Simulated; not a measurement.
# Debugging a many-body input for CaI2 (2H monolayer)

Aim: the G0W0 gap of CaI2 (2H monolayer). The first input has a fault.

Program: an electronic-structure code. Level of theory: G0W0 on PBE, plane waves, PAW. Results are calculated unless marked as measured.

### 1. Starting point

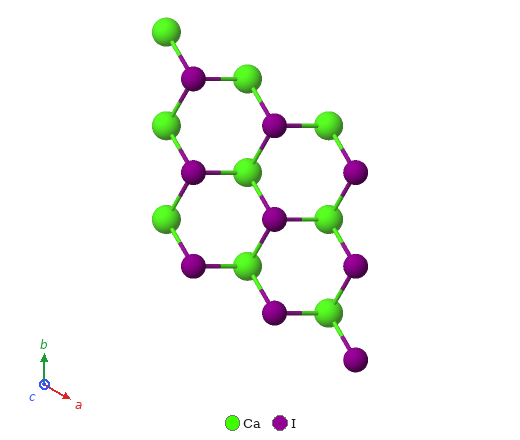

The starting structure, seen from above (calcium green, iodine purple). 3×3×1 cells are drawn.

The cell holds 3 atoms: 1 Ca and 2 I. Cell: a = 4.377 Å, b = 4.377 Å, c = 31.000 Å, α = 90.0°, β = 90.0°, γ = 120.0°. Vacuum lies along c.

The structure was relaxed with PBE. The runs that relaxed it are not among those shown. Spin-orbit coupling is left out unless a step names it. The default PAW set here is soft_2. Its files were made with PBE. The Coulomb interaction is cut off across the vacuum.

### 2. First try

input.yaml reads:

```yaml
crystal:
  lattice:
    - [4.3768936051, 0.0, 0.0]
    - [-2.1884468026, 3.7905010517, 0.0]
    - [0.0, 0.0, 31.0]
  atoms:
    - { symbol: Ca, position: [0.3333333333, 0.6666666667, 0.5] }
    - { symbol: I, position: [0.6666666667, 0.3333333333, 0.5627600542] }
    - { symbol: I, position: [0.6666666667, 0.3333333333, 0.4372399458] }
  periodic: [true, true, false]
kpoints:
  mp_grid: { grid: [3, 3, 1] }
hamiltonian:
  xc: pbe
scf:
  occupations: { method: fixed }
gw:
  n_empty_bands: 542
  ecut_chi: 60
  qp_bands: [v2, c2]
  qp_kpoints: [[0.137, 0.291, 0]]
  screening: { model: contour_deformation }
```

Launch:

```sh
$ dft run input.yaml --threads 4 --pin off --max-ram 13824MiB --backend cpu --events-out ev --progress --plain --runs-dir out
```

Numbers of over 12 decimals in the logs are rounded to 6 here.

The program printed:

```text
Error: invalid value for `gw.qp_kpoints`: the listed point [0.137, 0.291, 0.0] is no point of the k-mesh [3, 3, 1] (kpoints.mp_grid); the nearest is [0.0, 0.333333, 0.0]
```

It took 0.06 s on 4 threads of Arm Neoverse V1, shared host; peak memory 0.091 GiB.

**What went wrong?**

The program refused the input before any cycle.

The fault: point off the mesh. Quasiparticle levels are computed on points of the mesh alone.

### 3. A better input

G0W0 replaces the xc potential by the self-energy, built once from these orbitals. Only a window of levels is corrected, while the sums run over the empty bands that the input names.

Changes to input.yaml since step 2:

```diff
@@ -17,6 +17,6 @@
 gw:
-  n_empty_bands: 542
-  ecut_chi: 60
+  n_empty_bands: 317
+  ecut_chi: 42.0
   qp_bands: [v2, c2]
-  qp_kpoints: [[0.137, 0.291, 0]]
+  qp_kpoints: band_edges
   screening: { model: contour_deformation }
```

The program printed:

```text
[...]
Crystal: 3 atoms, lattice volume = 514.309 Å³
Basis set: ecut = 420 eV, 10129 PW (Γ)
Bands: 27, of which v1, the nominal top of the filled ones, is band 22 counted from 1 (21 counted from 0)
Symmetry: 12 space group operations
[...]
k-points: 3 of 9 (time reversal used)
[...]
SCF iter   1: F=—  HF=-16847.243831 eV  |F-HF|=—  |Δ(HF+E_count)|=         —  Δρ=6.70e-4  dr2=8.46e-3  ethr=1.77e-3  ⟨swp⟩=10.3  Hψ=473  notcnv=0  defer=9
[...]
SCF iter   6: F=-16847.244456 eV  HF=-16847.244456 eV  |F-HF|=1.09e-7  |Δ(HF+E_count)|=   1.77e-6  Δρ=2.94e-6  dr2=7.39e-8  ethr=2.27e-10  ⟨swp⟩=24.7  Hψ=762  notcnv=0
SCF 1 converged in 6 iterations: F = -16847.244456 eV  dr2 = 7.39e-8
[...]
NSCF: frozen V_eff on 3 k-points
G₀W₀ screening: q 1/3
[... further progress lines ...]
[...]
SCF converged after 6 iterations
Free energy (F): -16847.244456 eV
[...]
0    21     -6.7132   -17.4955     1.7857   -14.6705  0.7957    -7.7719    -7.7525  root
     0    22     -6.7132   -17.4955     1.7857   -14.6705  0.7957    -7.7719    -7.7525  root
     0    23     -2.5293    -4.9510    -2.9485    -8.6850  0.8284    -1.7343    -1.7437  root
     0    24     -2.3818    -6.7247    -4.1928   -12.7877  0.7849    -0.4245    -0.5117  root
     1    21     -7.1562   -17.0617     1.8445   -14.1063  0.7907    -8.2910    -8.2671  root
     1    22     -6.9225   -16.8956     1.7969   -13.9896  0.7966    -8.0543    -8.0315  root
     1    23     -3.2323    -5.5561    -3.6845   -10.6794  0.8011    -1.7524    -1.7936  root
     1    24     -1.6016    -7.2190    -4.0924   -13.2829  0.7879     0.4691     0.3699  root
     2    21     -7.9002   -16.4944     2.0674   -13.1392  0.7827    -9.2268    -9.1880  root
     2    22     -6.8677   -17.0383     1.7748   -14.1853  0.7962    -7.9671    -7.9459  root
     2    23     -2.7720    -5.9564    -3.8993   -11.4086  0.7928    -1.1648    -1.2191  root
     2    24     -1.7752    -6.6712    -4.6640   -13.3450  0.7720     0.3587     0.2346  root ?
[key lines of the parts left out:]
Fermi energy:    -6.713249 eV
```

Elapsed: 48 s, on 4 threads; peak memory 2.8 GiB; 3 min of CPU time.

Reading the cycles: dr2 is the Hartree energy of the density residual (eV), the measure of convergence; HF is the Harris–Foulkes estimate of the energy, which meets the free energy F at convergence.

This step gave:

| Quantity | Value |
| --- | --- |
| bands summed | 339 |
| plane waves in the screening matrix | 315 |
| q-points in the mesh | 9 |
| G0W0 gap on the mesh | 5.959 eV |
| k of the valence top | 0, 0, 0 |
| k of the conduction bottom | 0, 0.3333, 0 |
| starting gap on the mesh | 3.481 eV |
| Z at the valence top | 0.7957 |
| Z at the conduction bottom | 0.8011 |
| least direct G0W0 gap on the computed points | 6.009 eV |

The gap on the mesh goes from 3.48 eV to 5.96 eV, a correction of +2.48 eV. Between the two edge states, bare exchange in place of the xc potential would open the gap by 7.95 eV, and correlation takes back 5.47 eV.

### 4. Outcome

```yaml
first_try: refused after 0.06 s
better_run: G0W0 gap on the mesh 5.96 eV (3×3×1 mesh, 317 empty bands, screening to 42 eV)
```

What this shows: The second run differs in: empty bands, screening cutoff (eV) and points asked. Bands and cutoff are finite, so the gap is not at the basis limit. The miss can reach some tenths of an eV and take either sign; the mesh is an error of its own. The mesh in the plane is coarse for a sheet; gap and any exciton binding can still move on denser ones. The many-body steps are scalar-relativistic: spin-orbit coupling is not in them.

[Paths, hosts, dates, memory and timing lines, banners, echoed tables and standing remarks are left out of the program output.]

[Logs are printed without paths, hosts, clocks, repeated set-up lines and the standing remarks that a program may print on its own settings, such as how far it seeks lower states.]

[Runs of the session that timed out or met a known fault of the program may be left out.]

[Cells called generated may have been cut or substituted from an entry of the Crystallography Open Database or the Materials Project.]

[Hosts, paths, dates, database ids (printed as entryN), source tags and the programs' standing remarks are cut or masked in the printed files.]
